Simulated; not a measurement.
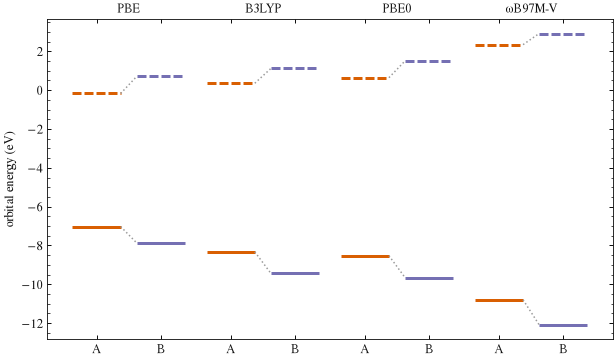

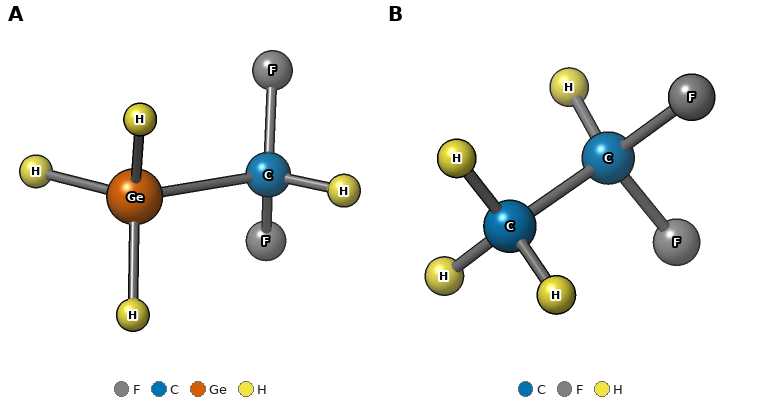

One change: A, CH₄F₂Ge (SMILES F[CH](F)[GeH3]), becomes B, C₂H₄F₂ (SMILES CC(F)F). GeH₃ on C is replaced by CH₃. HOMO (solid) and LUMO (dashed) computed in def2-TZVPP at PBE0-D4/def2-TZVP geometries, both minima by their frequencies, gas phase. Empty levels above zero depend strongly on the basis.

Q: What does the change do to HOMO and LUMO?

A: PBE: the HOMO falls by 0.85 eV, the LUMO rises by 0.88 eV, and the separation goes from 6.85 to 8.58 eV. B3LYP: the HOMO falls by 1.11 eV, the LUMO rises by 0.76 eV, and the separation goes from 8.68 to 10.55 eV. PBE0: the HOMO falls by 1.13 eV, the LUMO rises by 0.86 eV, and the separation goes from 9.16 to 11.15 eV. ωB97M-V: the HOMO falls by 1.29 eV, the LUMO rises by 0.57 eV, and the separation goes from 13.13 to 15.00 eV.

Q: Do the functionals agree on the effect?

A: They agree on the direction for both levels; the HOMO shift lies between −1.29 and −0.85 eV and the LUMO shift between 0.57 and 0.88 eV, while the separations themselves differ by up to 6.4 eV between functionals.
